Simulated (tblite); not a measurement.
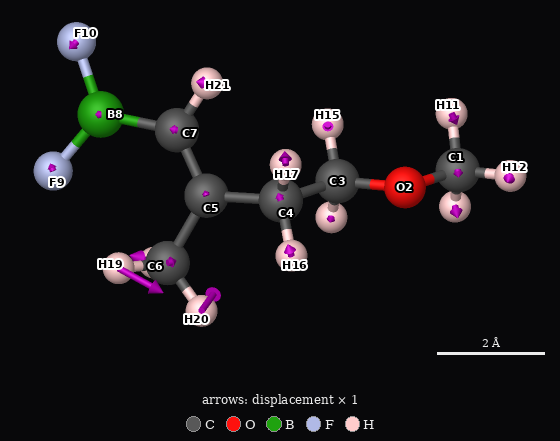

This is a relaxation of C$_{6}$H$_{11}$BF$_{2}$O. The starting structure is drawn; purple arrows show the displacements, at their true length. The two geometries are superimposed by the best rigid fit.

A ball-and-stick model, seen face on.

Level of theory: GFN2-xTB geometry optimisation, gas phase (tblite 0.8.0). 

### Which element moves most?

Hydrogen: up to 1.00 Å, against 0.21 Å for fluorine.

### What happened in the run?

The largest moves after the best rigid fit, 1.00 Å, are those of H atoms. Largest moves by element: H 1.00 Å, F 0.21 Å, C 0.20 Å, B 0.11 Å, O 0.06 Å. Some distances before and after: B–F 1.453 → 1.326 Å, C–H 1.127 → 1.090 Å, B–C 1.570 → 1.537 Å, C–H 1.108 → 1.083 Å. Bond angles that change, for instance: F–B–F 118.5° → 112.7°, C–C–C 119.6° → 114.9°, C–B–F 122.0° → 126.4°. Among other motions, groups turn about C–C by about 45°. The energy falls by 17.1 kcal/mol in 146 geometry steps.

Timing: the GFN2-xTB geometry optimisation behind this (21 atoms in its input) needed 1.1 s (wall time) on one thread of Arm Neoverse V1, with a peak memory of 0.18 GiB. The host was shared with other jobs, which can slow a run.
